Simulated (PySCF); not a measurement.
C4H9FSi (SMILES C/C([SiH3])=C\CF)

```xyz
15

C     0.1718    1.5042    0.2280
C     0.3591    0.0403   -0.0401
Si    2.1380   -0.5286   -0.3293
C    -0.6551   -0.8184   -0.0658
C    -2.1018   -0.4912    0.1528
F    -2.8713   -1.6238    0.0363
H     0.6983    1.7798    1.1411
H    -0.8744    1.7793    0.3340
H     0.6051    2.0877   -0.5833
H     2.1508   -1.9557   -0.6426
H     2.7008    0.2440   -1.4408
H     2.9211   -0.2651    0.8819
H    -0.4777   -1.8671   -0.2584
H    -2.4816    0.2170   -0.5949
H    -2.2875   -0.0944    1.1592
```

Geometry: GFN2-xTB.

Method: wB97X-D/def2-SVPD, SCF density, gas phase in PySCF 2.14.0.

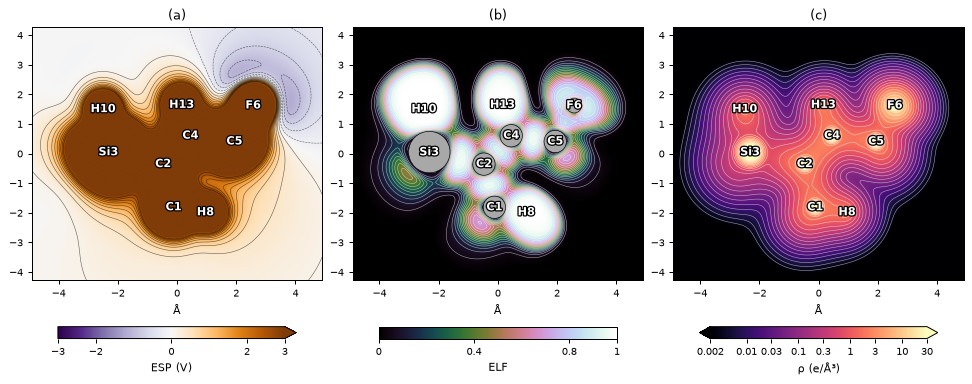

Figure 1. (a) molecular electrostatic potential; (b) electron localisation function; (c) total electron density on the plane of atoms C2, C4 and C5. Grey discs cover the atomic cores in the ELF map.

Question: Interpret the plot.

Answer: The plane passes through C, Si, F and H nuclei.
C–C (1.33 Å): ρ is about 2.3 e/Å³ halfway; the ELF peaks at about 0.90 between the atoms: a short, multiple covalent bond.
C–F (1.37 Å): the density is about 2.1 e/Å³ at the midpoint, with its minimum of 1.6 e/Å³ about 0.5 Å from C; the ELF peaks at about 0.85 between the atoms; a polar covalent bond.
C–Si (1.89 Å): ρ at the midpoint is about 0.95 e/Å³; the ELF peaks at about 0.95 between the atoms (localised, covalent bonding).
C–H (1.08 Å): ρ at the midpoint is about 2 e/Å³; the ELF climbs to about 1 towards the hydrogen, as it does in any bond to H; an ordinary covalent bond to hydrogen.
C–C (1.50 Å): ρ at the midpoint is about 1.8 e/Å³; the ELF peaks at about 0.95 between the atoms, as expected for localised, covalent bonding.
The ELF also peaks beside F6, away from the bonds: lone-pair regions.
In this plane, outside the dense part of the molecule, the potential is most negative (−1.2 V) near F6.

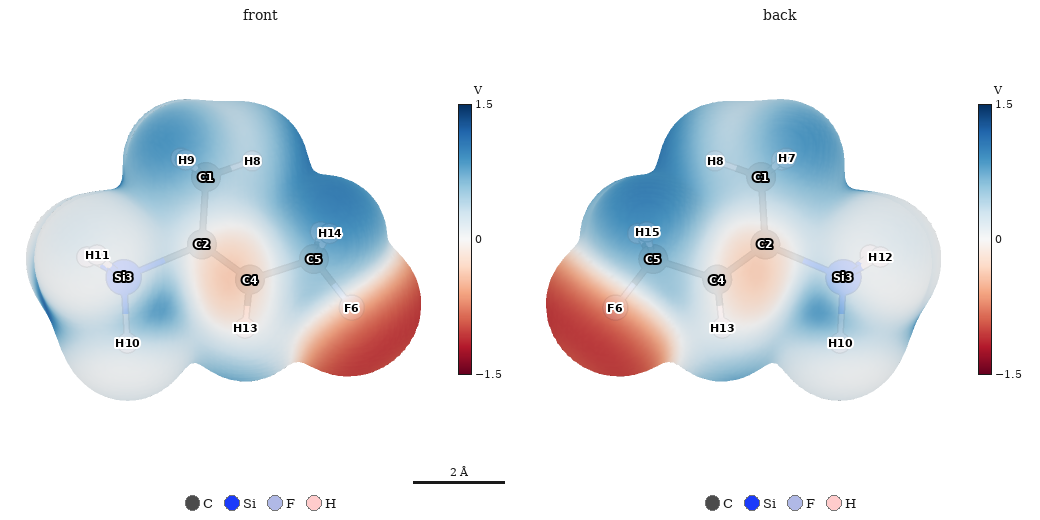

Figure 2. The molecular electrostatic potential painted on the density surface at 0.002 e/bohr³, seen from the front and from behind; the colour scale runs from red (negative) to blue (positive).

Question: Which sites attract a positive test charge, and which a negative one?

Answer: A positive charge is drawn to the negative regions and a negative charge to the positive ones. The most negative region (about −1.1 V) lies over F6, the most positive (about +1.1 V) over Si3 and H8.

Question: How polar is the molecule by this calculation?

Answer: Its dipole moment is 1.95 D.

Cost: the TDDFT wB97X-D/def2-SVPD run behind this (15 atoms in its input) took 44 s of wall time on one thread of Arm Neoverse V1, with a peak memory of 0.83 GiB. The host was shared with other jobs, which can slow a run.
